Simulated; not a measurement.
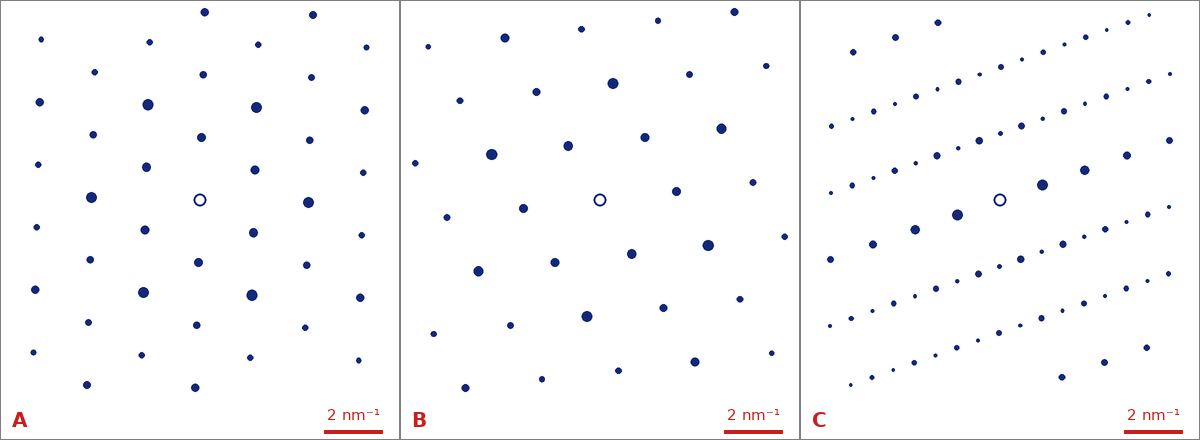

Computed electron diffraction patterns, 200 kV, single scattering only, B = 0.5 Å².

All three come from CmTe, space group P6_3/mmc (No. 194), a = 5.27 Å, c = 12.73 Å (hexagonal axes). Structure: the geometry relaxed at fixed volume with DFT PBE+U, scalar-relativistic, plane waves, PAW; the starting structure was generated, so it need not be a known form of this composition.

```cif
data_structure
_symmetry_space_group_name_H-M 'P6_3/mmc'
_symmetry_Int_Tables_number 194
_cell_length_a 5.2687
_cell_length_b 5.2687
_cell_length_c 12.7317
_cell_angle_alpha 90.000
_cell_angle_beta 90.000
_cell_angle_gamma 120.000
_cell_volume 306.08
loop_
_atom_site_label
_atom_site_type_symbol
_atom_site_symmetry_multiplicity
_atom_site_Wyckoff_symbol
_atom_site_fract_x
_atom_site_fract_y
_atom_site_fract_z
_atom_site_occupancy
Cm1 Cm 2 c 0.33333 0.66667 0.25000 1
Te1 Te 2 d 0.33333 0.66667 0.75000 1
```

Question: Assign the zone axes [001], [100], [201] to A, B and C.

Answer: A is [001]: hexagonal net of 1 -1 0 at d = 4.56 Å and 1 0 0 at d = 4.56 Å, at 60.0°. B is [201]: centred rectangular net of 0 1 0 at d = 4.56 Å and 1 0 -2 at d = 3.71 Å, at 66.0°. C is [100]: rectangular net of 0 0 1 (itself extinct) at d = 12.73 Å and 0 1 0 at d = 4.56 Å, at 90.0°.

Cost: the PBE+U fixed-volume relaxation behind this (4 atoms in its input) took 61 s of wall time on 2 threads (processor not recorded). The program was a development build.
